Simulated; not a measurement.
C3H5F: several calculations on one system

### Relaxation

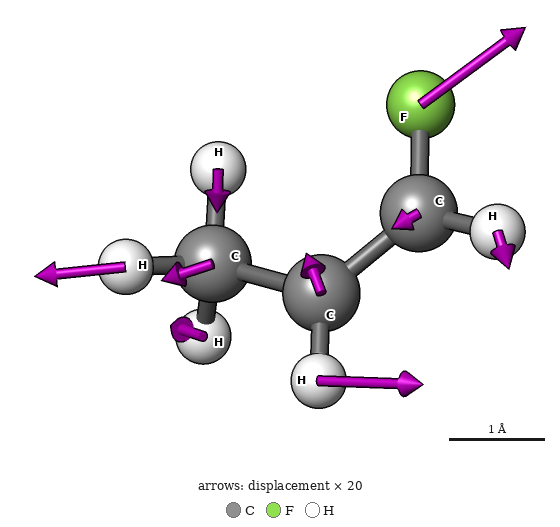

A relaxation of C₃H₅F. The starting structure is drawn; purple arrows show the displacements, 20 times their true length. The two geometries are superimposed by the best rigid fit.

Style: ball-and-stick. Shown at a tilt.

The run was meant to prepare an end point of a later path (torsion) calculation, from a guessed geometry; whether the relaxed structure still is that end point isn't judged here.

Computed with RKS B3LYP-D4/def2-SVP. Settings: no spin polarisation; force threshold 0.015 eV/Å; at most 40 steps.

### Describe the change and its energy.

The atom that moves furthest after the best rigid fit is the F atom (0.070 Å). By element the largest moves are F 0.070 Å, H 0.066 Å, C 0.031 Å. Some distances before and after: C–F 1.299 → 1.344 Å, C–H 1.051 → 1.095 Å, C–H 1.081 → 1.104 Å, C–C 1.353 → 1.332 Å. Among the angles between lasting bonds that change: C–C–H 121.0° → 116.1°, F–C–H 115.4° → 112.4°, C–C–H 113.9° → 111.3°. After 5 geometry steps the energy has fallen by 3.35 kcal/mol. Largest force component: 2.9 eV/Å at the start, 0.013 eV/Å at the end.

### Relaxation

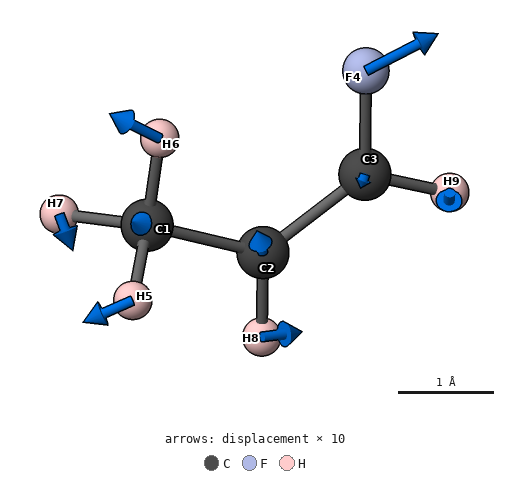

This is a relaxation of C3H5F. The starting structure is drawn; blue arrows show the displacements, 10 times their true length. The two geometries are superimposed by the best rigid fit.

A ball-and-stick model, seen from a free direction.

The run was meant to prepare an end point of a later path (torsion) calculation, from a guessed geometry; whether the relaxed structure still is that end point isn't judged here.

Level of theory: RKS B3LYP-D4/def2-SVP. (no spin polarisation; force threshold 0.015 eV/Å; at most 40 steps)

Question: What did the optimiser do to the structure, and how much energy did it gain?

Answer: After 6 accepted moves (7 points after the start) the energy has fallen by 0.151 eV. The largest force component goes from 2 to 0.0032 eV/Å. The line search rejected the trial step at point 5 of the run, counted from 0. The largest move after the best rigid fit is that of F4, 0.088 Å. By element the largest moves are F 0.088 Å, H 0.070 Å, C 0.034 Å. Among the contacts that change: C3–F4 1.299 → 1.344 Å, C2–H8 1.051 → 1.094 Å, C2–C3 1.353 → 1.332 Å, C3–H9 1.073 → 1.094 Å. Among the angles between lasting bonds that change: C3–C2–H8 121.0° → 116.1°, F4–C3–H9 115.4° → 112.4°, H5–C1–H7 109.5° → 106.7°.

### Path

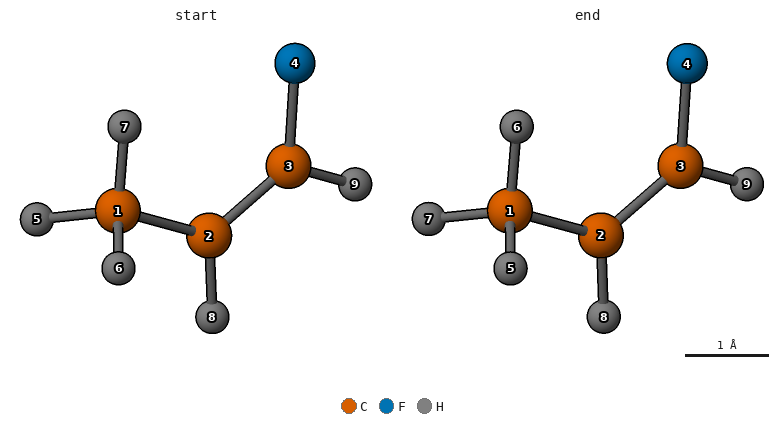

The two relaxed end points of a path for C3H5F. Style: ball-and-stick. Shown at a tilt.

Theory: RKS B3LYP-D4/def2-SVP.

Input
```yaml
crystal:
  periodic: [false, false, false]
  atoms:
    - { symbol: C, position_ang: [-0.397376, 0.602141, -0.89544] }
    - { symbol: C, position_ang: [-0.395287, -0.315456, 0.288854] }
    - { symbol: C, position_ang: [0.668935, -0.604117, 1.035358] }
    - { symbol: F, position_ang: [1.884235, -0.084649, 0.792826] }
    - { symbol: H, position_ang: [-0.720046, 0.072338, -1.808362] }
    - { symbol: H, position_ang: [-1.102993, 1.438017, -0.749052] }
    - { symbol: H, position_ang: [0.601925, 1.022103, -1.076182] }
    - { symbol: H, position_ang: [-1.333077, -0.79815, 0.581269] }
    - { symbol: H, position_ang: [0.667483, -1.274627, 1.899628] }
basis:
  gaussian: { orbitals: def2-SVP }
hamiltonian:
  xc: b3lyp
  dispersion: d4
neb:
  order_check: false
  images: 7
  f_tol: 0.05
  max_iterations: 60
  initial_path: idpp
  final_atoms:
    - { symbol: C, position_ang: [-0.37765708, 0.57490361, -0.9206493] }
    - { symbol: C, position_ang: [-0.2658901, -0.49620107, 0.12123931] }
    - { symbol: C, position_ang: [0.57927392, -0.48019826, 1.15025654] }
    - { symbol: F, position_ang: [1.44130817, 0.52863186, 1.36243218] }
    - { symbol: H, position_ang: [-1.39590855, 0.99973332, -0.94585423] }
    - { symbol: H, position_ang: [0.33183413, 1.39227555, -0.73031167] }
    - { symbol: H, position_ang: [-0.17771668, 0.17130557, -1.92819281] }
    - { symbol: H, position_ang: [-0.92118935, -1.36994612, 0.05002607] }
    - { symbol: H, position_ang: [0.65974453, -1.26290444, 1.90995291] }
```

Command:
```bash
dft run input.yaml --threads 1 --pin off --max-ram 2048MiB --backend cpu --events-out ev --progress --plain --runs-dir out
```

Q: Predict the minimum-energy path and its barrier.

A: The two ends have the same energy, and the highest point, image 4, lies 1.24 kcal/mol above the start. The motion is a rotation about the C1–C2 bond by about 120°. No bond forms or breaks between the ends. The band is converged. At the top, the vibrational analysis gives one imaginary mode (148i cm⁻¹), as a transition state must have.

Energies of the converged images:

```json
{"image": "0", "path (Å)": "0.00", "E (kcal/mol)": "0.00"}
{"image": "1", "path (Å)": "0.38", "E (kcal/mol)": "0.18"}
{"image": "2", "path (Å)": "0.76", "E (kcal/mol)": "0.62"}
{"image": "3", "path (Å)": "1.14", "E (kcal/mol)": "1.06"}
{"image": "4", "path (Å)": "1.52", "E (kcal/mol)": "1.24"}
{"image": "5", "path (Å)": "1.90", "E (kcal/mol)": "1.06"}
{"image": "6", "path (Å)": "2.28", "E (kcal/mol)": "0.63"}
{"image": "7", "path (Å)": "2.66", "E (kcal/mol)": "0.19"}
{"image": "8", "path (Å)": "3.04", "E (kcal/mol)": "0.00"}
```

The geometry at the top of the path:

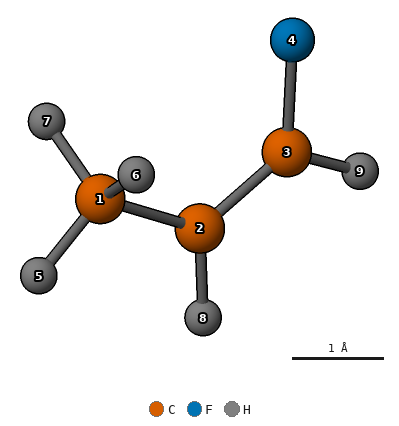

Wall time of the runs: B3LYP-D4/def2-SVP relaxation (2 runs, 9 atoms), 18 to 23 s each; B3LYP-D4/def2-SVP vibrational analysis, 98 s; B3LYP-D4/def2-SVP path search (9 atoms), 1.7 min. They ran on one thread of Arm Neoverse V1. The times give a sense of scale, and aren't a controlled comparison. The hosts were shared, so the times are rough. The program was a development build.
